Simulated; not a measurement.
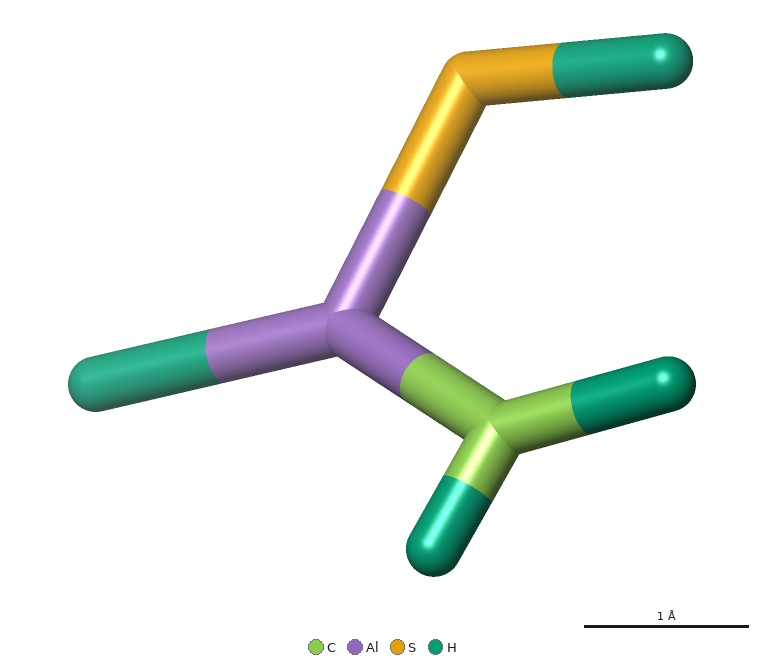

Starting geometry of the run.

Input:

```yaml
crystal:
  periodic: [false, false, false]
  atoms:
    - {symbol: C, position_ang: [-0.502316, 0.351702, -0.743115]}
    - {symbol: Al, position_ang: [-0.253326, 0.088813, 0.749370]}
    - {symbol: S, position_ang: [1.248353, -0.785802, 0.745154]}
    - {symbol: H, position_ang: [-1.233819, 0.773344, -0.693712]}
    - {symbol: H, position_ang: [0.038481, 0.117593, -1.762994]}
    - {symbol: H, position_ang: [-0.993388, 0.398275, 2.292785]}
    - {symbol: H, position_ang: [1.696014, -0.943926, -0.587488]}
basis:
  gaussian: {orbitals: def2-SVPD}
total_charge: -1
hamiltonian: {xc: pbe, dispersion: d4}
relax: {f_tol: 0.03, max_steps: 250}
```

It was started with:

```sh
dft run in.yaml --threads 2 --pin off --events-out ev --progress --plain --max-ram 4352MiB
```

What the program printed (its end):

```
mean field -18519.51407091 eV, -680.5795891286 hartree, gradient 2.2e-5 eV, S^2 0.000000; 1 other end points of the search recorded, 0 dependent functions left out
the calculation of the forces begins
reference -18519.51412131 eV, -680.5795909806 hartree; 20, 20 occupied and 83, 83 virtual orbitals, 924 factors
Total energy: -18519.65997289 eV, -680.5849509272 hartree
Atom 0 at    -0.802311     0.541204    -0.929294 Å, force    -0.001702     0.000600     0.002441 eV/Å
Atom 1 at    -0.190281     0.052651     0.738527 Å, force     0.016255    -0.009469     0.002226 eV/Å
Atom 2 at     1.770357    -1.121028     1.128207 Å, force    -0.017239     0.009894     0.000745 eV/Å
Atom 3 at    -1.747333     1.102574    -1.063535 Å, force    -0.001602     0.001129    -0.001970 eV/Å
Atom 4 at    -0.295775     0.321474    -1.888455 Å, force     0.002942    -0.001666     0.000022 eV/Å
Atom 5 at    -0.834717     0.312660     2.206463 Å, force    -0.000578     0.000137     0.002200 eV/Å
Atom 6 at     2.100060    -1.209534    -0.191913 Å, force     0.001925    -0.000625    -0.005664 eV/Å
Dipole moment:     0.484036    -0.293254     0.138858 e Å
```

The run behind this (7 atoms in its input) took 15 s (wall time) on 2 threads of Arm Neoverse V2. The host was shared, so the time is rough. The program was a development build.
